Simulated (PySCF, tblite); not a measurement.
# C2H7ClF2NPSeSi2, a complex of two parts: infrared bands, NMR shifts, interaction energy and electronic excitations, part 2 of 4

tblite 0.8.0 and PySCF 2.14.0. Atoms count from 0, parts from 1. Earlier steps stand in the parts before.

## 4. Shielding tensors: PBE0/pcSseg-1

Job settings and geometry (Å):

```
{"job": {"kind": "nmr", "xc": "PBE0", "basis": "pcSseg-1"}, "charge": 0, "multiplicity": 1, "parts": [{"atoms": "0-13", "charge": 0, "multiplicity": 1}, {"atoms": "14-16", "charge": 0, "multiplicity": 1}]}
N     -1.717751    -0.809957     2.432172
C     -1.912141    -0.222164     1.464775
Si    -2.114512     0.692218    -0.165133
P     -0.169752     0.943401    -1.226545
Si     1.440504     0.259013     0.182521
C      1.092673    -1.622614     0.362337
Cl    -0.362915    -2.082901    -0.553357
H     -3.001740    -0.174235    -0.936950
H     -2.736647     1.957880     0.231453
H     -0.018632     2.293916    -0.952668
H      1.459704     0.910287     1.488029
H      2.706709     0.459694    -0.528563
H      0.914987    -1.900914     1.398688
H      1.907373    -2.231862    -0.020564
F      0.581152    -0.476290     3.534448
Se    -0.491495    -1.902788     3.892063
F      0.872841    -2.570732     4.938156
```

Level: GIAO PBE0/pcSseg-1 NMR shielding, non-relativistic, gas phase.

The program printed:

```text
coarse grid: 76272 points
cycle   1  E = -4115.2554594818  dE = -2.229e-01  |g| = 1.113e+00  |ddm| = 4.052e+00
cycle   2  E = -4114.8339495538  dE =  4.215e-01  |g| = 1.880e+00  |ddm| = 1.822e+00
cycle   3  E = -4115.3951430876  dE = -5.612e-01  |g| = 2.875e-01  |ddm| = 1.300e+00
cycle   4  E = -4115.4065281498  dE = -1.139e-02  |g| = 1.358e-01  |ddm| = 2.626e-01
cycle   5  E = -4115.4087184282  dE = -2.190e-03  |g| = 7.342e-02  |ddm| = 1.102e-01
cycle   6  E = -4115.4097589327  dE = -1.041e-03  |g| = 1.528e-02  |ddm| = 4.658e-02
cycle   7  E = -4115.4097986054  dE = -3.967e-05  |g| = 6.981e-03  |ddm| = 1.349e-02
cycle   8  E = -4115.4098069596  dE = -8.354e-06  |g| = 9.820e-04  |ddm| = 4.950e-03
final grid: 154824 points
cycle   9  E = -4115.4097635071  dE = -4.218e-08  |g| = 1.225e-03  |ddm| = 3.090e-03
cycle  10  E = -4115.4097631750  dE =  3.321e-07  |g| = 1.803e-03  |ddm| = 2.990e-03
cycle  11  E = -4115.4097638311  dE = -6.561e-07  |g| = 2.733e-04  |ddm| = 1.606e-03
cycle  12  E = -4115.4097638447  dE = -1.365e-08  |g| = 4.668e-05  |ddm| = 2.442e-04
cycle  13  E = -4115.4097638451  dE = -3.465e-10  |g| = 2.447e-05  |ddm| = 4.271e-05
converged SCF energy = -4115.4097638451

GIAO shielding tensors (ppm)
atom      isotropic    diamagn.    paramagn.     s11        s22        s33       span
  0 N      -44.829     338.530    -383.359   -224.900   -214.910    305.323    530.223
  1 C       43.221     267.041    -223.820    -66.147    -43.192    239.002    305.148
  2 Si     417.132     878.984    -461.852    378.132    410.073    463.191     85.060
  3 P      649.277     969.120    -319.843    573.714    623.692    750.425    176.711
  4 Si     367.774     880.679    -512.904    300.626    373.360    429.337    128.711
  5 C      159.084     254.906     -95.822    133.568    145.356    198.326     64.758
  6 Cl     851.607    1150.286    -298.678    729.907    862.455    962.459    232.552
  7 H       26.894      27.936      -1.042     23.598     24.316     32.767      9.169
  8 H       26.844      26.972      -0.127     22.838     24.287     33.407     10.569
  9 H       30.996      30.821       0.175     24.862     26.530     41.597     16.735
 10 H       26.322      30.141      -3.818     22.177     25.297     31.493      9.317
 11 H       26.742      29.417      -2.676     22.793     24.259     33.173     10.379
 12 H       27.625      30.997      -3.372     22.285     23.790     36.801     14.516
 13 H       28.367      29.900      -1.533     22.448     26.020     36.632     14.183
 14 F      425.540     475.476     -49.937    -68.017    319.534   1025.101   1093.118
 15 Se   -1197.380    2990.487   -4187.867  -3363.949   -926.624    698.433   4062.383
 16 F      204.322     474.239    -269.917    -75.932    104.573    584.325    660.256

== part 1 alone, relaxed ==
coarse grid: 14072 points
cycle   1  E = -1514.8777457403  dE =  4.964e-01  |g| = 3.905e-01  |ddm| = 3.503e+00
cycle   2  E = -1514.7873305019  dE =  9.042e-02  |g| = 7.485e-01  |ddm| = 9.061e-01
cycle   3  E = -1514.9150030827  dE = -1.277e-01  |g| = 1.311e-01  |ddm| = 5.289e-01
cycle   4  E = -1514.9187750772  dE = -3.772e-03  |g| = 2.974e-02  |ddm| = 1.392e-01
cycle   5  E = -1514.9189667806  dE = -1.917e-04  |g| = 6.915e-03  |ddm| = 3.695e-02
cycle   6  E = -1514.9189770520  dE = -1.027e-05  |g| = 2.785e-03  |ddm| = 1.056e-02
cycle   7  E = -1514.9189791834  dE = -2.131e-06  |g| = 5.619e-04  |ddm| = 3.120e-03
final grid: 118536 points
cycle   8  E = -1514.9571035846  dE = -2.298e-05  |g| = 6.046e-03  |ddm| = 2.446e-02
cycle   9  E = -1514.9570974146  dE =  6.170e-06  |g| = 7.486e-03  |ddm| = 1.221e-02
cycle  10  E = -1514.9571115172  dE = -1.410e-05  |g| = 1.553e-03  |ddm| = 7.416e-03
cycle  11  E = -1514.9571119348  dE = -4.176e-07  |g| = 7.068e-04  |ddm| = 1.326e-03
cycle  12  E = -1514.9571120432  dE = -1.084e-07  |g| = 1.105e-04  |ddm| = 4.814e-04
cycle  13  E = -1514.9571120460  dE = -2.825e-09  |g| = 2.249e-05  |ddm| = 1.339e-04
cycle  14  E = -1514.9571120461  dE = -1.446e-10  |g| = 5.097e-06  |ddm| = 4.091e-05
converged SCF energy = -1514.9571120461

GIAO shielding tensors (ppm)
atom      isotropic    diamagn.    paramagn.     s11        s22        s33       span
  0 N      -94.356     337.633    -431.989   -288.066   -285.267    290.263    578.329
  1 C       62.367     265.058    -202.691    -53.804    -45.858    286.763    340.568
  2 Si     421.792     878.924    -457.132    390.095    417.343    457.937     67.842
  3 P      649.597     968.900    -319.304    570.490    637.576    740.724    170.234
  4 Si     371.504     880.553    -509.050    308.281    372.722    433.508    125.227
  5 C      159.181     254.436     -95.255    133.862    144.869    198.812     64.950
  6 Cl     881.118    1149.643    -268.525    756.566    869.907   1016.882    260.316
  7 H       27.031      28.062      -1.031     24.069     24.291     32.732      8.662
  8 H       26.954      27.200      -0.246     23.029     24.436     33.396     10.367
  9 H       31.003      30.728       0.274     24.752     26.823     41.433     16.680
 10 H       26.677      30.262      -3.586     23.640     23.969     32.421      8.781
 11 H       26.852      29.328      -2.477     22.930     24.341     33.285     10.354
 12 H       28.125      32.565      -4.439     24.323     25.026     35.027     10.704
 13 H       28.466      29.822      -1.357     22.292     26.517     36.588     14.296

== part 2 alone, relaxed ==
coarse grid: 17936 points
cycle   1  E = -2600.3290431524  dE = -8.018e-01  |g| = 1.037e+00  |ddm| = 1.898e+00
cycle   2  E = -2599.9959346301  dE =  3.331e-01  |g| = 1.699e+00  |ddm| = 1.435e+00
cycle   3  E = -2600.4354776433  dE = -4.395e-01  |g| = 2.448e-01  |ddm| = 1.034e+00
cycle   4  E = -2600.4449813580  dE = -9.504e-03  |g| = 5.774e-02  |ddm| = 1.461e-01
cycle   5  E = -2600.4452781297  dE = -2.968e-04  |g| = 5.863e-03  |ddm| = 2.957e-02
cycle   6  E = -2600.4452825332  dE = -4.403e-06  |g| = 7.916e-04  |ddm| = 5.042e-03
final grid: 36288 points
cycle   7  E = -2600.4453454274  dE = -1.863e-07  |g| = 6.484e-04  |ddm| = 1.276e-03
cycle   8  E = -2600.4453453753  dE =  5.217e-08  |g| = 8.757e-04  |ddm| = 8.573e-04
cycle   9  E = -2600.4453454904  dE = -1.152e-07  |g| = 2.195e-04  |ddm| = 5.395e-04
cycle  10  E = -2600.4453454984  dE = -7.976e-09  |g| = 1.376e-05  |ddm| = 1.325e-04
cycle  11  E = -2600.4453454984  dE = -9.095e-13  |g| = 1.221e-05  |ddm| = 1.390e-05
converged SCF energy = -2600.4453454984

GIAO shielding tensors (ppm)
atom      isotropic    diamagn.    paramagn.     s11        s22        s33       span
  0 F      370.308     472.825    -102.517    -85.893     52.170   1144.647   1230.540
  1 Se   -2522.700    2991.257   -5513.957  -5701.054  -2199.460    332.413   6033.468
  2 F      370.345     472.823    -102.478    -86.034     52.366   1144.702   1230.736
```

It took 5.3 min on 1 thread of Intel Xeon at 2.50GHz, shared host; peak memory 1.5 GiB.

Shifts follow as δ = σ(reference) − σ, with reference shieldings (ppm) from runs at the same level and on the same kind of geometry: 1H TMS 31.72, 13C TMS 186.9, 29Si TMS 349.2, 19F CFCl3 170.9, 15N NH3 267.7, 31P H3PO4 318.4, 77Se Me2Se 1758, 35Cl HCl 950. The references are single molecules in the gas phase, so shifts against H2O, NH3, PH3, H3PO4 or CFCl3 are not on the usual liquid scales and can be off by tens of ppm.

```
atoms                              environment  σ (ppm)  δ (ppm)
   C1                   carbon bonded to N, Si     43.2    143.7
   C5             carbon bonded to Cl, Si, 2 H    159.1     27.8
  H10     hydrogen on a silicon bonded to C, P    26.32     5.39
  H11     hydrogen on a silicon bonded to C, P    26.74     4.98
   H8     hydrogen on a silicon bonded to C, P    26.84     4.87
   H7     hydrogen on a silicon bonded to C, P    26.89     4.82
  H12    hydrogen on a carbon bonded to Cl, Si    27.62     4.09
  H13    hydrogen on a carbon bonded to Cl, Si    28.37     3.35
   H9  hydrogen on a phosphorus bonded to 2 Si    31.00     0.72
   N0                                             -44.8    312.6
  Si4              silicon bonded to C, P, 2 H    367.8    -18.6
  Si2              silicon bonded to C, P, 2 H    417.1    -68.0
   P3             phosphorus bonded to 2 Si, H    649.3   -330.9
  Cl6                     chlorine bonded to C      852       98
  F16                    fluorine bonded to Se    204.3    -33.4
  F14                    fluorine bonded to Se    425.5   -254.6
 Se15                                             -1197     2956
```

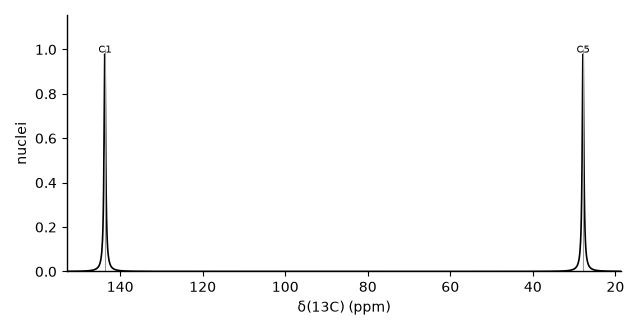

13C lines at the computed shifts, without couplings. Lines are broadened to a width of 0.46 ppm (Lorentzian).

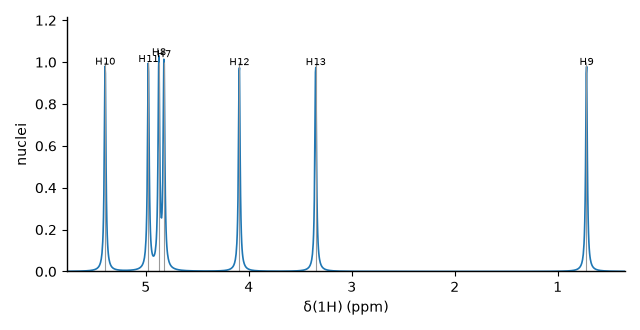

1H lines at the computed shifts, without couplings. Lines are broadened to a width of 0.02 ppm (Lorentzian).

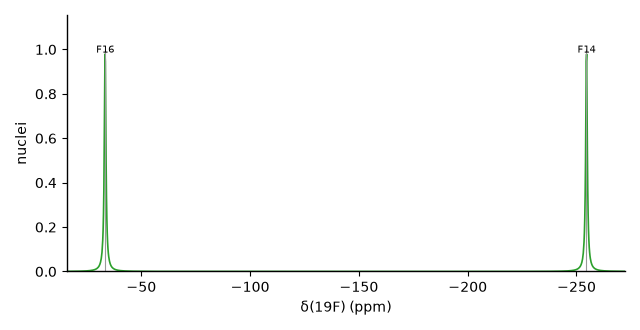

19F lines at the computed shifts, without couplings. Lines are broadened to a width of 0.88 ppm (Lorentzian).

The run also stored atomic charges by several schemes (e):

```csv
atoms,Mulliken,IAO,Hirshfeld,ESP fit
N0,-0.33,-0.20,-0.12,-0.20
C1,-0.01,-0.06,0.02,0.05
Si2,0.54,0.58,0.32,0.49
P3,-0.38,-0.19,-0.06,-0.42
Si4,0.50,0.60,0.30,0.54
C5,-0.51,-0.52,-0.12,-0.32
Cl6,-0.15,-0.07,-0.01,-0.13
F14,-0.44,-0.47,-0.19,-0.24
Se15,0.79,0.83,0.30,0.33
F16,-0.48,-0.51,-0.27,-0.28
```

Mulliken charges:

N0 -0.33; C1 -0.01; Si2 0.54; P3 -0.38; Si4 0.50; C5 -0.51; Cl6 -0.15; H7 0.00; H8 -0.03; H9 0.09; H10 0.01; H11 -0.03; H12 0.24; H13 0.19; F14 -0.44; Se15 0.79; F16 -0.48

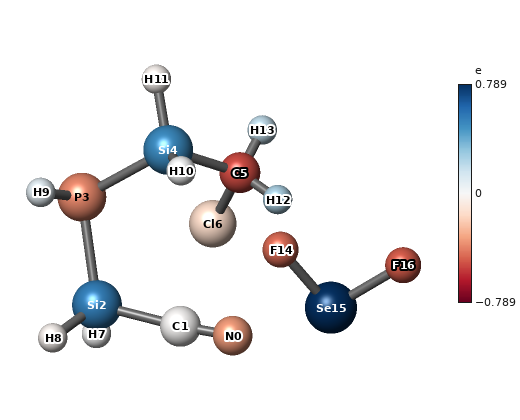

Mulliken charges, as colours on the atoms.

Mayer bond orders: N0–C1 2.69, C1–Si2 0.78, Si2–P3 0.97, P3–Si4 0.94, Si4–C5 0.85, C5–Cl6 0.95, F14–Se15 0.77, Se15–F16 0.77.

What binding changes (parts relaxed alone, same level, their own basis):

| atom | σ alone (ppm) | σ in the cluster | shift on binding (ppm) |
| --- | --- | --- | --- |
| Se15 | -2522.70 | -1197.38 | -1325.32 |
| F16 | 370.34 | 204.32 | +166.02 |
| F14 | 370.31 | 425.54 | -55.23 |
| N0 | -94.36 | -44.83 | -49.53 |
| Cl6 | 881.12 | 851.61 | +29.51 |
| H12 | 28.13 | 27.62 | +0.50 |
| H10 | 26.68 | 26.32 | +0.35 |
| H7 | 27.03 | 26.89 | +0.14 |
| H11 | 26.85 | 26.74 | +0.11 |

## 5. Interaction energy: PBE0-D3(BJ)/def2-SVP

The job, as its differences from that of step 4:

```diff
@@ -1,2 +1,2 @@
-{"job": {"kind": "nmr", "xc": "PBE0", "basis": "pcSseg-1"}, "charge": 0, "multiplicity": 1, "parts": [{"atoms": "0-13", "charge": 0, "multiplicity": 1}, {"atoms": "14-16", "charge": 0, "multiplicity": 1}]}
+{"job": {"kind": "inter", "xc": "PBE0", "basis": "def2-SVP", "disp": "d3bj", "pairs": false}, "charge": 0, "multiplicity": 1, "parts": [{"atoms": "0-13", "charge": 0, "multiplicity": 1}, {"atoms": "14-16", "charge": 0, "multiplicity": 1}]}
 N     -1.717751    -0.809957     2.432172
```

Method: PBE0-D3(BJ)/def2-SVP interaction energy, counterpoise and uncorrected, gas phase.

The program printed:

```text
part 1, own basis, geometry of the cluster
coarse grid: 14072 points
cycle   1  E = -1514.2783527961  dE =  4.460e-01  |g| = 3.842e-01  |ddm| = 3.824e+00
cycle   2  E = -1514.1805331481  dE =  9.782e-02  |g| = 7.594e-01  |ddm| = 9.680e-01
cycle   3  E = -1514.3170563154  dE = -1.365e-01  |g| = 1.183e-01  |ddm| = 5.892e-01
cycle   4  E = -1514.3204534159  dE = -3.397e-03  |g| = 2.630e-02  |ddm| = 1.546e-01
cycle   5  E = -1514.3206303540  dE = -1.769e-04  |g| = 8.519e-03  |ddm| = 3.962e-02
cycle   6  E = -1514.3206504214  dE = -2.007e-05  |g| = 1.973e-03  |ddm| = 1.098e-02
cycle   7  E = -1514.3206514600  dE = -1.039e-06  |g| = 4.709e-04  |ddm| = 2.494e-03
final grid: 118536 points
cycle   8  E = -1514.4897925651  dE = -1.354e-05  |g| = 5.167e-03  |ddm| = 2.311e-02
cycle   9  E = -1514.4897877291  dE =  4.836e-06  |g| = 6.668e-03  |ddm| = 1.274e-02
cycle  10  E = -1514.4897998518  dE = -1.212e-05  |g| = 1.059e-03  |ddm| = 7.180e-03
cycle  11  E = -1514.4898000975  dE = -2.458e-07  |g| = 3.840e-04  |ddm| = 1.089e-03
cycle  12  E = -1514.4898001307  dE = -3.319e-08  |g| = 7.482e-05  |ddm| = 3.345e-04
cycle  13  E = -1514.4898001321  dE = -1.322e-09  |g| = 1.644e-05  |ddm| = 1.025e-04
cycle  14  E = -1514.4898001322  dE = -9.959e-11  |g| = 3.539e-06  |ddm| = 3.392e-05
converged SCF energy = -1514.4898001322

part 2, own basis, geometry of the cluster
coarse grid: 17936 points
cycle   1  E = -2600.1193184346  dE = -7.356e-01  |g| = 8.068e-01  |ddm| = 1.989e+00
cycle   2  E = -2599.6416641797  dE =  4.777e-01  |g| = 1.784e+00  |ddm| = 1.784e+00
cycle   3  E = -2600.2482213493  dE = -6.066e-01  |g| = 4.266e-02  |ddm| = 1.225e+00
cycle   4  E = -2600.2480451186  dE =  1.762e-04  |g| = 5.844e-02  |ddm| = 8.104e-02
cycle   5  E = -2600.2486466535  dE = -6.015e-04  |g| = 1.344e-02  |ddm| = 4.328e-02
cycle   6  E = -2600.2486853758  dE = -3.872e-05  |g| = 1.587e-03  |ddm| = 1.037e-02
cycle   7  E = -2600.2486859941  dE = -6.183e-07  |g| = 4.858e-04  |ddm| = 2.311e-03
final grid: 36288 points
cycle   8  E = -2600.2486407543  dE = -8.078e-08  |g| = 3.933e-04  |ddm| = 7.124e-04
cycle   9  E = -2600.2486407582  dE = -3.900e-09  |g| = 3.322e-04  |ddm| = 4.393e-04
cycle  10  E = -2600.2486407675  dE = -9.229e-09  |g| = 8.722e-05  |ddm| = 2.146e-04
cycle  11  E = -2600.2486407689  dE = -1.385e-09  |g| = 7.507e-06  |ddm| = 6.187e-05
cycle  12  E = -2600.2486407689  dE = -2.183e-11  |g| = 1.743e-06  |ddm| = 1.113e-05
converged SCF energy = -2600.2486407689

part 1, own basis, relaxed alone
coarse grid: 14072 points
cycle   1  E = -1514.2825809772  dE =  4.554e-01  |g| = 3.790e-01  |ddm| = 3.828e+00
cycle   2  E = -1514.1872157399  dE =  9.537e-02  |g| = 7.493e-01  |ddm| = 9.645e-01
cycle   3  E = -1514.3201133850  dE = -1.329e-01  |g| = 1.149e-01  |ddm| = 5.852e-01
cycle   4  E = -1514.3232820947  dE = -3.169e-03  |g| = 2.510e-02  |ddm| = 1.505e-01
cycle   5  E = -1514.3234449900  dE = -1.629e-04  |g| = 8.030e-03  |ddm| = 3.978e-02
cycle   6  E = -1514.3234634201  dE = -1.843e-05  |g| = 1.963e-03  |ddm| = 1.115e-02
cycle   7  E = -1514.3234644456  dE = -1.026e-06  |g| = 4.678e-04  |ddm| = 2.392e-03
final grid: 118536 points
cycle   8  E = -1514.4925990781  dE = -1.389e-05  |g| = 5.241e-03  |ddm| = 2.651e-02
cycle   9  E = -1514.4925935801  dE =  5.498e-06  |g| = 6.926e-03  |ddm| = 1.299e-02
cycle  10  E = -1514.4926064495  dE = -1.287e-05  |g| = 1.310e-03  |ddm| = 7.403e-03
cycle  11  E = -1514.4926068259  dE = -3.764e-07  |g| = 3.829e-04  |ddm| = 1.195e-03
cycle  12  E = -1514.4926068603  dE = -3.441e-08  |g| = 7.054e-05  |ddm| = 3.746e-04
cycle  13  E = -1514.4926068615  dE = -1.183e-09  |g| = 1.771e-05  |ddm| = 1.038e-04
cycle  14  E = -1514.4926068616  dE = -1.164e-10  |g| = 3.798e-06  |ddm| = 3.766e-05
converged SCF energy = -1514.4926068616

part 2, own basis, relaxed alone
coarse grid: 17936 points
cycle   1  E = -2600.1441531465  dE = -6.946e-01  |g| = 7.691e-01  |ddm| = 2.031e+00
cycle   2  E = -2599.8106088059  dE =  3.335e-01  |g| = 1.561e+00  |ddm| = 1.584e+00
cycle   3  E = -2600.2562260100  dE = -4.456e-01  |g| = 3.100e-02  |ddm| = 1.056e+00
cycle   4  E = -2600.2564208574  dE = -1.948e-04  |g| = 1.853e-02  |ddm| = 5.385e-02
cycle   5  E = -2600.2564911246  dE = -7.027e-05  |g| = 2.428e-03  |ddm| = 1.447e-02
cycle   6  E = -2600.2564920354  dE = -9.108e-07  |g| = 5.885e-04  |ddm| = 2.540e-03
final grid: 36288 points
cycle   7  E = -2600.2564920855  dE = -7.092e-08  |g| = 6.090e-04  |ddm| = 8.582e-04
cycle   8  E = -2600.2564919721  dE =  1.134e-07  |g| = 9.875e-04  |ddm| = 9.816e-04
cycle   9  E = -2600.2564921422  dE = -1.702e-07  |g| = 1.292e-04  |ddm| = 6.836e-04
cycle  10  E = -2600.2564921444  dE = -2.121e-09  |g| = 1.851e-05  |ddm| = 7.809e-05
cycle  11  E = -2600.2564921444  dE = -4.638e-11  |g| = 1.144e-05  |ddm| = 1.981e-05
converged SCF energy = -2600.2564921444

cluster
final grid: 154824 points
cycle   1  E = -4114.7527816955  dE = -5.656e-02  |g| = 1.268e-01  |ddm| = 9.323e-01
cycle   2  E = -4114.7456840436  dE =  7.098e-03  |g| = 2.321e-01  |ddm| = 3.444e-01
cycle   3  E = -4114.7574325006  dE = -1.175e-02  |g| = 4.203e-02  |ddm| = 1.847e-01
cycle   4  E = -4114.7577848605  dE = -3.524e-04  |g| = 1.919e-02  |ddm| = 4.672e-02
cycle   5  E = -4114.7578577285  dE = -7.287e-05  |g| = 6.416e-03  |ddm| = 1.726e-02
cycle   6  E = -4114.7578676340  dE = -9.905e-06  |g| = 1.638e-03  |ddm| = 8.654e-03
cycle   7  E = -4114.7578681755  dE = -5.415e-07  |g| = 3.619e-04  |ddm| = 1.917e-03
cycle   8  E = -4114.7578682009  dE = -2.537e-08  |g| = 2.184e-04  |ddm| = 5.436e-04
cycle   9  E = -4114.7578682094  dE = -8.567e-09  |g| = 4.211e-05  |ddm| = 2.078e-04
cycle  10  E = -4114.7578682100  dE = -5.302e-10  |g| = 1.534e-05  |ddm| = 8.391e-05
converged SCF energy = -4114.7578682100

part 1 in the basis of the cluster
final grid: 154824 points
cycle   1  E = -1514.4920414957  dE = -2.251e-03  |g| = 7.822e-03  |ddm| = 2.769e-01
cycle   2  E = -1514.4920399078  dE =  1.588e-06  |g| = 1.165e-02  |ddm| = 2.386e-02
cycle   3  E = -1514.4920674513  dE = -2.754e-05  |g| = 3.648e-03  |ddm| = 9.460e-03
cycle   4  E = -1514.4920703446  dE = -2.893e-06  |g| = 9.730e-04  |ddm| = 3.591e-03
cycle   5  E = -1514.4920706410  dE = -2.964e-07  |g| = 1.178e-04  |ddm| = 1.439e-03
cycle   6  E = -1514.4920706454  dE = -4.367e-09  |g| = 2.830e-05  |ddm| = 2.325e-04
cycle   7  E = -1514.4920706456  dE = -2.283e-10  |g| = 9.721e-06  |ddm| = 5.196e-05
converged SCF energy = -1514.4920706456

part 2 in the basis of the cluster
final grid: 154824 points
cycle   1  E = -2600.2532097807  dE = -4.563e-03  |g| = 1.745e-02  |ddm| = 4.151e-01
cycle   2  E = -2600.2531285898  dE =  8.119e-05  |g| = 2.949e-02  |ddm| = 3.577e-02
cycle   3  E = -2600.2532853091  dE = -1.567e-04  |g| = 2.615e-03  |ddm| = 2.162e-02
cycle   4  E = -2600.2532863777  dE = -1.069e-06  |g| = 1.195e-03  |ddm| = 2.924e-03
cycle   5  E = -2600.2532865380  dE = -1.603e-07  |g| = 5.554e-04  |ddm| = 1.088e-03
cycle   6  E = -2600.2532865930  dE = -5.493e-08  |g| = 4.036e-05  |ddm| = 3.938e-04
cycle   7  E = -2600.2532865933  dE = -3.611e-10  |g| = 7.235e-06  |ddm| = 5.567e-05
converged SCF energy = -2600.2532865933

Interaction energy (kcal/mol)
  counterpoise      -10.745
  uncorrected       -15.086
  dispersion part    -2.894
  deformation         6.761
  binding            -3.983

Decomposition of the uncorrected value (kcal/mol)
  electrostatic     -41.851
  Pauli              68.343
  orbital           -38.685
  dispersion         -2.894

Charge of each part in the cluster: 0.110 -0.110
```

Wall time 3.2 min (1 thread of Intel Xeon at 2.50GHz, shared host); peak memory 0.9 GiB.

Contacts at this geometry (a selection, picked against the atoms' radii; other short pairs can be missing):

| atoms | distance (Å) | kind (by distance and angle) | angle (°) |
| --- | --- | --- | --- |
| Se15···N0 | 2.20 | chalcogen bond | 166 |
| H12···Se15 | 2.86 | weak hydrogen bond | 156 |

The decomposition goes in steps from the parts' own densities: electrostatics between them unchanged, then the rise on making their orbitals orthogonal (called Pauli here; it holds the exchange-correlation between the parts too, so it can be small or negative at long range), then orbital relaxation, then the dispersion term. Charges of the parts share the cluster's density out in proportion to the parts' own densities.

The SCF energies in the log hold no dispersion term; the tabulated energies do.

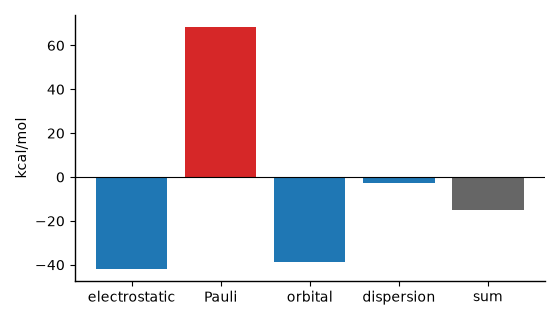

The terms of the uncorrected interaction energy.

The parts:

```
part               SMILES  deformation (kcal/mol)  HOMO alone (eV)  charge in the cluster (e)
   1  N#C[SiH2]P[SiH2]CCl                    1.84            -7.49                      0.110
   2               F[Se]F                    4.92            -7.26                     -0.110
```

(Continued in part 3 of 4.)
